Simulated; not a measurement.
**TaNH$_{5}$ClO$_{2}$F$_{2}$: molecular dynamics (part 1 of 3)**

The run: molecular dynamics of TaNH$_{5}$ClO$_{2}$F$_{2}$. Method and program: RHF/def2-SVP.

It belongs to a series of runs on one base structure; here: dynamics from the highest image of the converged band.

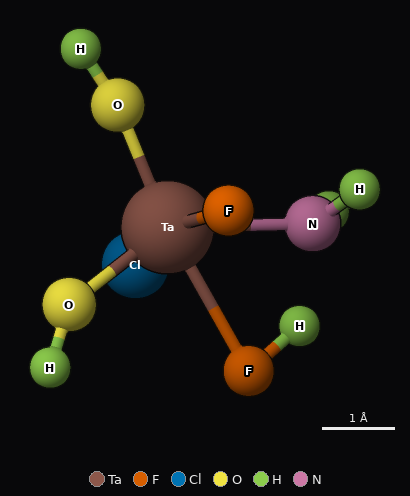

*The structure as given in the input (ball-and-stick view, seen at a tilt). Sticks mark near contacts.*

Bond lengths as drawn: Cl–Ta 2.40 Å, F–H 1.01 Å, F–Ta 1.89 to 2.30 Å, H–N 1.01 Å, H–O 0.94 Å, N–Ta 2.12 Å and O–Ta 1.84 to 1.87 Å.

The input:
```yaml
crystal:
  periodic: [false, false, false]
  atoms:
    - { symbol: Ta, position_ang: [-0.288424, 0.478638, -0.200168] }
    - { symbol: F, position_ang: [1.790477, -0.496867, -0.371739] }
    - { symbol: F, position_ang: [0.448142, 1.120993, 1.422765] }
    - { symbol: Cl, position_ang: [-0.602018, -0.15372, -2.493853] }
    - { symbol: O, position_ang: [-1.840329, 1.461373, -0.066651] }
    - { symbol: H, position_ang: [-2.700472, 1.798727, 0.113248] }
    - { symbol: O, position_ang: [-0.706438, -1.212833, 0.475308] }
    - { symbol: H, position_ang: [-0.39139, -2.086937, 0.641299] }
    - { symbol: "N", position_ang: [1.251929, 1.710081, -0.989805] }
    - { symbol: H, position_ang: [1.230307, 2.003626, -1.950877] }
    - { symbol: H, position_ang: [1.572997, 2.467377, -0.409123] }
    - { symbol: H, position_ang: [1.966418, 0.433641, -0.730505] }
basis:
  gaussian: { orbitals: def2-SVP }
hamiltonian:
  xc: hf
md:
  timestep: 0.5
  n_steps: 200
  ensemble: nve
  temperature: 300.0
  initial_velocities: maxwell_boltzmann
  seed: 4029
```

Machine: 4 threads of Arm Neoverse V1, 24 GiB of memory available, shared host.

Command:
```bash
dft run input.yaml --threads 4 --pin off --max-ram 5120MiB --backend cpu --events-out ev --progress --plain --runs-dir out
```

What the program printed:
```
Engine: dft, aarch64-unknown-linux-gnu
Functional definition: HF
  exchange = exact_x
  correlation = 0
1510 factors; integrals over basis functions are off by at most 4.9e-4 eV
mean field evaluation 1: about -25071.0859 eV, gradient 6.6e1 eV
mean field evaluation 2: about -25071.2769 eV, gradient 6.7e1 eV
mean field evaluation 4: about -25079.3480 eV, gradient 5.1e0 eV
mean field evaluation 8: about -25079.4432 eV, gradient 3.8e-1 eV
mean field -25079.44394884 eV, -921.6525656622 hartree, gradient 1.2e-5 eV, S^2 0.000000; 0 other end points of the search recorded, 0 dependent functions left out
the calculation of the forces begins
reference -25079.44394884 eV, -921.6525656622 hartree; 38, 38 occupied and 107, 107 virtual orbitals, 1510 factors
md step     0: t =     0.00 fs  T =   300.0 K  F+E_penalty+E_count = -25079.44394884 eV  E_kin = 0.387780 eV  conserved = -25079.05616884 eV  (38 SCF iters)
these checks for a lower state are left out or cut short: starts, cluster_reference, orbital_swaps, neighbouring_geometries, increment
1510 factors; integrals over basis functions are off by at most 4.6e-4 eV
mean field evaluation 16: about -25079.0934 eV, gradient 3.8e0 eV
mean field -25079.43446825 eV, -921.6522172570 hartree, gradient 1.6e-5 eV, S^2 0.000000; 0 other end points of the search recorded, 0 dependent functions left out
the calculation of the forces begins
reference -25079.43446825 eV, -921.6522172570 hartree; 38, 38 occupied and 107, 107 virtual orbitals, 1510 factors
md step     1: t =     0.50 fs  T =   292.8 K  F+E_penalty+E_count = -25079.43446825 eV  E_kin = 0.378508 eV  conserved = -25079.05596008 eV  (40 SCF iters)
[... from here on the SCF iterations and repeated set-up lines of each step are left out, up to the last step ...]
md step     2: t =     1.00 fs  T =   274.5 K  F+E_penalty+E_count = -25079.40997960 eV  E_kin = 0.354767 eV  conserved = -25079.05521282 eV  (40 SCF iters)
md step     3: t =     1.50 fs  T =   253.8 K  F+E_penalty+E_count = -25079.38233832 eV  E_kin = 0.328003 eV  conserved = -25079.05433582 eV  (41 SCF iters)
md step     4: t =     2.00 fs  T =   240.8 K  F+E_penalty+E_count = -25079.36517294 eV  E_kin = 0.311308 eV  conserved = -25079.05386455 eV  (40 SCF iters)
md step     5: t =     2.50 fs  T =   241.1 K  F+E_penalty+E_count = -25079.36576311 eV  E_kin = 0.311669 eV  conserved = -25079.05409366 eV  (41 SCF iters)
md step     6: t =     3.00 fs  T =   252.0 K  F+E_penalty+E_count = -25079.38062127 eV  E_kin = 0.325771 eV  conserved = -25079.05485057 eV  (40 SCF iters)
md step     7: t =     3.50 fs  T =   264.9 K  F+E_penalty+E_count = -25079.39803458 eV  E_kin = 0.342386 eV  conserved = -25079.05564814 eV  (40 SCF iters)
md step     8: t =     4.00 fs  T =   270.3 K  F+E_penalty+E_count = -25079.40541063 eV  E_kin = 0.349372 eV  conserved = -25079.05603869 eV  (40 SCF iters)
md step     9: t =     4.50 fs  T =   263.3 K  F+E_penalty+E_count = -25079.39624174 eV  E_kin = 0.340396 eV  conserved = -25079.05584561 eV  (41 SCF iters)
md step    10: t =     5.00 fs  T =   245.9 K  F+E_penalty+E_count = -25079.37302558 eV  E_kin = 0.317831 eV  conserved = -25079.05519500 eV  (40 SCF iters)
md step    11: t =     5.50 fs  T =   225.1 K  F+E_penalty+E_count = -25079.34542657 eV  E_kin = 0.290993 eV  conserved = -25079.05443349 eV  (40 SCF iters)
md step    12: t =     6.00 fs  T =   209.6 K  F+E_penalty+E_count = -25079.32494807 eV  E_kin = 0.270987 eV  conserved = -25079.05396062 eV  (40 SCF iters)
md step    13: t =     6.50 fs  T =   204.9 K  F+E_penalty+E_count = -25079.31881156 eV  E_kin = 0.264807 eV  conserved = -25079.05400456 eV  (40 SCF iters)
md step    14: t =     7.00 fs  T =   210.4 K  F+E_penalty+E_count = -25079.32644263 eV  E_kin = 0.271950 eV  conserved = -25079.05449295 eV  (41 SCF iters)
md step    15: t =     7.50 fs  T =   220.8 K  F+E_penalty+E_count = -25079.34048005 eV  E_kin = 0.285343 eV  conserved = -25079.05513724 eV  (40 SCF iters)
md step    16: t =     8.00 fs  T =   228.6 K  F+E_penalty+E_count = -25079.35111606 eV  E_kin = 0.295480 eV  conserved = -25079.05563575 eV  (41 SCF iters)
md step    17: t =     8.50 fs  T =   228.2 K  F+E_penalty+E_count = -25079.35080875 eV  E_kin = 0.295008 eV  conserved = -25079.05580036 eV  (40 SCF iters)
md step    18: t =     9.00 fs  T =   218.0 K  F+E_penalty+E_count = -25079.33733042 eV  E_kin = 0.281761 eV  conserved = -25079.05556978 eV  (41 SCF iters)
md step    19: t =     9.50 fs  T =   200.9 K  F+E_penalty+E_count = -25079.31471559 eV  E_kin = 0.259702 eV  conserved = -25079.05501372 eV  (41 SCF iters)
md step    20: t =    10.00 fs  T =   183.8 K  F+E_penalty+E_count = -25079.29196064 eV  E_kin = 0.237586 eV  conserved = -25079.05437501 eV  (41 SCF iters)
md step    21: t =    10.50 fs  T =   174.1 K  F+E_penalty+E_count = -25079.27904267 eV  E_kin = 0.225011 eV  conserved = -25079.05403192 eV  (40 SCF iters)
md step    22: t =    11.00 fs  T =   175.5 K  F+E_penalty+E_count = -25079.28113296 eV  E_kin = 0.226871 eV  conserved = -25079.05426170 eV  (40 SCF iters)
md step    23: t =    11.50 fs  T =   185.4 K  F+E_penalty+E_count = -25079.29458517 eV  E_kin = 0.239622 eV  conserved = -25079.05496348 eV  (41 SCF iters)
md step    24: t =    12.00 fs  T =   195.7 K  F+E_penalty+E_count = -25079.30857963 eV  E_kin = 0.252903 eV  conserved = -25079.05567709 eV  (41 SCF iters)
md step    25: t =    12.50 fs  T =   198.1 K  F+E_penalty+E_count = -25079.31202507 eV  E_kin = 0.256087 eV  conserved = -25079.05593759 eV  (40 SCF iters)
md step    26: t =    13.00 fs  T =   189.5 K  F+E_penalty+E_count = -25079.30057223 eV  E_kin = 0.244953 eV  conserved = -25079.05561963 eV  (40 SCF iters)
md step    27: t =    13.50 fs  T =   173.0 K  F+E_penalty+E_count = -25079.27862746 eV  E_kin = 0.223640 eV  conserved = -25079.05498726 eV  (40 SCF iters)
md step    28: t =    14.00 fs  T =   155.6 K  F+E_penalty+E_count = -25079.25552410 eV  E_kin = 0.201067 eV  conserved = -25079.05445715 eV  (40 SCF iters)
md step    29: t =    14.50 fs  T =   143.1 K  F+E_penalty+E_count = -25079.23930416 eV  E_kin = 0.185014 eV  conserved = -25079.05429015 eV  (40 SCF iters)
md step    30: t =    15.00 fs  T =   137.9 K  F+E_penalty+E_count = -25079.23268612 eV  E_kin = 0.178228 eV  conserved = -25079.05445777 eV  (40 SCF iters)
md step    31: t =    15.50 fs  T =   138.1 K  F+E_penalty+E_count = -25079.23328497 eV  E_kin = 0.178527 eV  conserved = -25079.05475802 eV  (40 SCF iters)
md step    32: t =    16.00 fs  T =   140.4 K  F+E_penalty+E_count = -25079.23652412 eV  E_kin = 0.181507 eV  conserved = -25079.05501752 eV  (41 SCF iters)
md step    33: t =    16.50 fs  T =   141.7 K  F+E_penalty+E_count = -25079.23831741 eV  E_kin = 0.183136 eV  conserved = -25079.05518102 eV  (40 SCF iters)
md step    34: t =    17.00 fs  T =   139.9 K  F+E_penalty+E_count = -25079.23610265 eV  E_kin = 0.180845 eV  conserved = -25079.05525752 eV  (41 SCF iters)
md step    35: t =    17.50 fs  T =   134.3 K  F+E_penalty+E_count = -25079.22886740 eV  E_kin = 0.173633 eV  conserved = -25079.05523424 eV  (41 SCF iters)
md step    36: t =    18.00 fs  T =   125.5 K  F+E_penalty+E_count = -25079.21735029 eV  E_kin = 0.162283 eV  conserved = -25079.05506706 eV  (41 SCF iters)
md step    37: t =    18.50 fs  T =   115.9 K  F+E_penalty+E_count = -25079.20453079 eV  E_kin = 0.149759 eV  conserved = -25079.05477146 eV  (41 SCF iters)
md step    38: t =    19.00 fs  T =   108.8 K  F+E_penalty+E_count = -25079.19515223 eV  E_kin = 0.140643 eV  conserved = -25079.05450900 eV  (41 SCF iters)
md step    39: t =    19.50 fs  T =   107.3 K  F+E_penalty+E_count = -25079.19319781 eV  E_kin = 0.138690 eV  conserved = -25079.05450797 eV  (41 SCF iters)
md step    40: t =    20.00 fs  T =   111.2 K  F+E_penalty+E_count = -25079.19861694 eV  E_kin = 0.143796 eV  conserved = -25079.05482140 eV  (40 SCF iters)
md step    41: t =    20.50 fs  T =   117.2 K  F+E_penalty+E_count = -25079.20668977 eV  E_kin = 0.151478 eV  conserved = -25079.05521214 eV  (41 SCF iters)
md step    42: t =    21.00 fs  T =   120.8 K  F+E_penalty+E_count = -25079.21150754 eV  E_kin = 0.156137 eV  conserved = -25079.05537023 eV  (41 SCF iters)
md step    43: t =    21.50 fs  T =   120.1 K  F+E_penalty+E_count = -25079.21045763 eV  E_kin = 0.155232 eV  conserved = -25079.05522553 eV  (40 SCF iters)
md step    44: t =    22.00 fs  T =   116.3 K  F+E_penalty+E_count = -25079.20533686 eV  E_kin = 0.150363 eV  conserved = -25079.05497395 eV  (40 SCF iters)
md step    45: t =    22.50 fs  T =   112.0 K  F+E_penalty+E_count = -25079.19964536 eV  E_kin = 0.144818 eV  conserved = -25079.05482758 eV  (41 SCF iters)
md step    46: t =    23.00 fs  T =   108.9 K  F+E_penalty+E_count = -25079.19552661 eV  E_kin = 0.140711 eV  conserved = -25079.05481547 eV  (41 SCF iters)
md step    47: t =    23.50 fs  T =   107.1 K  F+E_penalty+E_count = -25079.19323109 eV  E_kin = 0.138402 eV  conserved = -25079.05482877 eV  (40 SCF iters)
md step    48: t =    24.00 fs  T =   106.6 K  F+E_penalty+E_count = -25079.19259302 eV  E_kin = 0.137806 eV  conserved = -25079.05478681 eV  (41 SCF iters)
md step    49: t =    24.50 fs  T =   107.9 K  F+E_penalty+E_count = -25079.19419325 eV  E_kin = 0.139472 eV  conserved = -25079.05472157 eV  (40 SCF iters)
md step    50: t =    25.00 fs  T =   111.6 K  F+E_penalty+E_count = -25079.19892595 eV  E_kin = 0.144194 eV  conserved = -25079.05473173 eV  (40 SCF iters)
md step    51: t =    25.50 fs  T =   117.4 K  F+E_penalty+E_count = -25079.20658147 eV  E_kin = 0.151700 eV  conserved = -25079.05488172 eV  (40 SCF iters)
md step    52: t =    26.00 fs  T =   123.6 K  F+E_penalty+E_count = -25079.21493062 eV  E_kin = 0.159801 eV  conserved = -25079.05512948 eV  (41 SCF iters)
md step    53: t =    26.50 fs  T =   127.7 K  F+E_penalty+E_count = -25079.22039328 eV  E_kin = 0.165063 eV  conserved = -25079.05532982 eV  (41 SCF iters)
md step    54: t =    27.00 fs  T =   127.6 K  F+E_penalty+E_count = -25079.22020804 eV  E_kin = 0.164880 eV  conserved = -25079.05532759 eV  (41 SCF iters)
md step    55: t =    27.50 fs  T =   123.5 K  F+E_penalty+E_count = -25079.21467631 eV  E_kin = 0.159582 eV  conserved = -25079.05509450 eV  (41 SCF iters)
md step    56: t =    28.00 fs  T =   118.1 K  F+E_penalty+E_count = -25079.20749148 eV  E_kin = 0.152708 eV  conserved = -25079.05478376 eV  (41 SCF iters)
md step    57: t =    28.50 fs  T =   115.2 K  F+E_penalty+E_count = -25079.20344946 eV  E_kin = 0.148844 eV  conserved = -25079.05460582 eV  (40 SCF iters)
md step    58: t =    29.00 fs  T =   116.6 K  F+E_penalty+E_count = -25079.20534159 eV  E_kin = 0.150697 eV  conserved = -25079.05464431 eV  (40 SCF iters)
md step    59: t =    29.50 fs  T =   122.1 K  F+E_penalty+E_count = -25079.21261572 eV  E_kin = 0.157782 eV  conserved = -25079.05483348 eV  (40 SCF iters)
md step    60: t =    30.00 fs  T =   129.3 K  F+E_penalty+E_count = -25079.22222066 eV  E_kin = 0.167145 eV  conserved = -25079.05507596 eV  (41 SCF iters)
md step    61: t =    30.50 fs  T =   135.3 K  F+E_penalty+E_count = -25079.23012105 eV  E_kin = 0.174827 eV  conserved = -25079.05529376 eV  (41 SCF iters)
md step    62: t =    31.00 fs  T =   137.2 K  F+E_penalty+E_count = -25079.23268133 eV  E_kin = 0.177284 eV  conserved = -25079.05539708 eV  (41 SCF iters)
md step    63: t =    31.50 fs  T =   133.7 K  F+E_penalty+E_count = -25079.22816110 eV  E_kin = 0.172857 eV  conserved = -25079.05530416 eV  (40 SCF iters)
md step    64: t =    32.00 fs  T =   126.1 K  F+E_penalty+E_count = -25079.21795799 eV  E_kin = 0.162941 eV  conserved = -25079.05501683 eV  (41 SCF iters)
md step    65: t =    32.50 fs  T =   117.5 K  F+E_penalty+E_count = -25079.20653782 eV  E_kin = 0.151890 eV  conserved = -25079.05464760 eV  (41 SCF iters)
md step    66: t =    33.00 fs  T =   112.4 K  F+E_penalty+E_count = -25079.19966011 eV  E_kin = 0.145290 eV  conserved = -25079.05436961 eV  (41 SCF iters)
md step    67: t =    33.50 fs  T =   114.0 K  F+E_penalty+E_count = -25079.20166851 eV  E_kin = 0.147337 eV  conserved = -25079.05433176 eV  (40 SCF iters)
md step    68: t =    34.00 fs  T =   122.7 K  F+E_penalty+E_count = -25079.21315894 eV  E_kin = 0.158571 eV  conserved = -25079.05458836 eV  (41 SCF iters)
md step    69: t =    34.50 fs  T =   135.5 K  F+E_penalty+E_count = -25079.23016832 eV  E_kin = 0.175111 eV  conserved = -25079.05505728 eV  (41 SCF iters)
md step    70: t =    35.00 fs  T =   147.0 K  F+E_penalty+E_count = -25079.24554162 eV  E_kin = 0.190022 eV  conserved = -25079.05551951 eV  (40 SCF iters)
md step    71: t =    35.50 fs  T =   152.2 K  F+E_penalty+E_count = -25079.25237845 eV  E_kin = 0.196680 eV  conserved = -25079.05569814 eV  (40 SCF iters)
md step    72: t =    36.00 fs  T =   149.2 K  F+E_penalty+E_count = -25079.24823895 eV  E_kin = 0.192813 eV  conserved = -25079.05542575 eV  (41 SCF iters)
md step    73: t =    36.50 fs  T =   141.3 K  F+E_penalty+E_count = -25079.23752469 eV  E_kin = 0.182707 eV  conserved = -25079.05481781 eV  (40 SCF iters)
md step    74: t =    37.00 fs  T =   135.6 K  F+E_penalty+E_count = -25079.22956215 eV  E_kin = 0.175295 eV  conserved = -25079.05426676 eV  (40 SCF iters)
md step    75: t =    37.50 fs  T =   138.1 K  F+E_penalty+E_count = -25079.23266719 eV  E_kin = 0.178498 eV  conserved = -25079.05416891 eV  (41 SCF iters)
md step    76: t =    38.00 fs  T =   149.8 K  F+E_penalty+E_count = -25079.24825369 eV  E_kin = 0.193653 eV  conserved = -25079.05460064 eV  (40 SCF iters)
md step    77: t =    38.50 fs  T =   165.9 K  F+E_penalty+E_count = -25079.26969183 eV  E_kin = 0.214429 eV  conserved = -25079.05526329 eV  (40 SCF iters)
md step    78: t =    39.00 fs  T =   178.7 K  F+E_penalty+E_count = -25079.28673991 eV  E_kin = 0.231003 eV  conserved = -25079.05573694 eV  (40 SCF iters)
md step    79: t =    39.50 fs  T =   182.7 K  F+E_penalty+E_count = -25079.29190756 eV  E_kin = 0.236133 eV  conserved = -25079.05577502 eV  (41 SCF iters)
md step    80: t =    40.00 fs  T =   177.1 K  F+E_penalty+E_count = -25079.28435448 eV  E_kin = 0.228947 eV  conserved = -25079.05540789 eV  (40 SCF iters)
md step    81: t =    40.50 fs  T =   166.1 K  F+E_penalty+E_count = -25079.26960043 eV  E_kin = 0.214746 eV  conserved = -25079.05485410 eV  (40 SCF iters)
md step    82: t =    41.00 fs  T =   156.2 K  F+E_penalty+E_count = -25079.25622397 eV  E_kin = 0.201851 eV  conserved = -25079.05437306 eV  (42 SCF iters)
md step    83: t =    41.50 fs  T =   152.9 K  F+E_penalty+E_count = -25079.25177298 eV  E_kin = 0.197612 eV  conserved = -25079.05416114 eV  (42 SCF iters)
md step    84: t =    42.00 fs  T =   158.8 K  F+E_penalty+E_count = -25079.25959075 eV  E_kin = 0.205286 eV  conserved = -25079.05430503 eV  (41 SCF iters)
md step    85: t =    42.50 fs  T =   172.2 K  F+E_penalty+E_count = -25079.27741109 eV  E_kin = 0.222648 eV  conserved = -25079.05476277 eV  (41 SCF iters)
md step    86: t =    43.00 fs  T =   187.8 K  F+E_penalty+E_count = -25079.29807159 eV  E_kin = 0.242713 eV  conserved = -25079.05535903 eV  (40 SCF iters)
md step    87: t =    43.50 fs  T =   198.5 K  F+E_penalty+E_count = -25079.31237773 eV  E_kin = 0.256566 eV  conserved = -25079.05581202 eV  (41 SCF iters)
md step    88: t =    44.00 fs  T =   199.4 K  F+E_penalty+E_count = -25079.31355231 eV  E_kin = 0.257715 eV  conserved = -25079.05583717 eV  (40 SCF iters)
md step    89: t =    44.50 fs  T =   190.5 K  F+E_penalty+E_count = -25079.30153818 eV  E_kin = 0.246205 eV  conserved = -25079.05533334 eV  (40 SCF iters)
md step    90: t =    45.00 fs  T =   177.7 K  F+E_penalty+E_count = -25079.28430407 eV  E_kin = 0.229757 eV  conserved = -25079.05454660 eV  (41 SCF iters)
md step    91: t =    45.50 fs  T =   170.1 K  F+E_penalty+E_count = -25079.27390133 eV  E_kin = 0.219904 eV  conserved = -25079.05399771 eV  (40 SCF iters)
md step    92: t =    46.00 fs  T =   173.7 K  F+E_penalty+E_count = -25079.27862066 eV  E_kin = 0.224521 eV  conserved = -25079.05409993 eV  (40 SCF iters)
md step    93: t =    46.50 fs  T =   187.3 K  F+E_penalty+E_count = -25079.29692862 eV  E_kin = 0.242148 eV  conserved = -25079.05478056 eV  (40 SCF iters)
md step    94: t =    47.00 fs  T =   203.5 K  F+E_penalty+E_count = -25079.31855429 eV  E_kin = 0.263015 eV  conserved = -25079.05553896 eV  (40 SCF iters)
md step    95: t =    47.50 fs  T =   213.5 K  F+E_penalty+E_count = -25079.33187214 eV  E_kin = 0.275984 eV  conserved = -25079.05588849 eV  (40 SCF iters)
md step    96: t =    48.00 fs  T =   213.2 K  F+E_penalty+E_count = -25079.33126103 eV  E_kin = 0.275562 eV  conserved = -25079.05569864 eV  (40 SCF iters)
md step    97: t =    48.50 fs  T =   204.3 K  F+E_penalty+E_count = -25079.31931450 eV  E_kin = 0.264139 eV  conserved = -25079.05517565 eV  (40 SCF iters)
md step    98: t =    49.00 fs  T =   192.9 K  F+E_penalty+E_count = -25079.30392526 eV  E_kin = 0.249292 eV  conserved = -25079.05463355 eV  (41 SCF iters)
md step    99: t =    49.50 fs  T =   185.0 K  F+E_penalty+E_count = -25079.29348593 eV  E_kin = 0.239176 eV  conserved = -25079.05430995 eV  (41 SCF iters)
md step   100: t =    50.00 fs  T =   184.7 K  F+E_penalty+E_count = -25079.29307930 eV  E_kin = 0.238774 eV  conserved = -25079.05430526 eV  (41 SCF iters)
md step   101: t =    50.50 fs  T =   192.0 K  F+E_penalty+E_count = -25079.30278267 eV  E_kin = 0.248189 eV  conserved = -25079.05459333 eV  (40 SCF iters)
md step   102: t =    51.00 fs  T =   203.5 K  F+E_penalty+E_count = -25079.31805178 eV  E_kin = 0.263006 eV  conserved = -25079.05504545 eV  (40 SCF iters)
md step   103: t =    51.50 fs  T =   213.8 K  F+E_penalty+E_count = -25079.33180921 eV  E_kin = 0.276349 eV  conserved = -25079.05546037 eV  (40 SCF iters)
md step   104: t =    52.00 fs  T =   218.2 K  F+E_penalty+E_count = -25079.33765675 eV  E_kin = 0.282026 eV  conserved = -25079.05563083 eV  (40 SCF iters)
md step   105: t =    52.50 fs  T =   214.8 K  F+E_penalty+E_count = -25079.33309365 eV  E_kin = 0.277644 eV  conserved = -25079.05544946 eV  (40 SCF iters)
```

Run time: the run behind this (12 atoms in its input) needed 7.1 min of wall time on 4 threads of Arm Neoverse V1. The machine was shared, so the time is rough. The program was a development build.
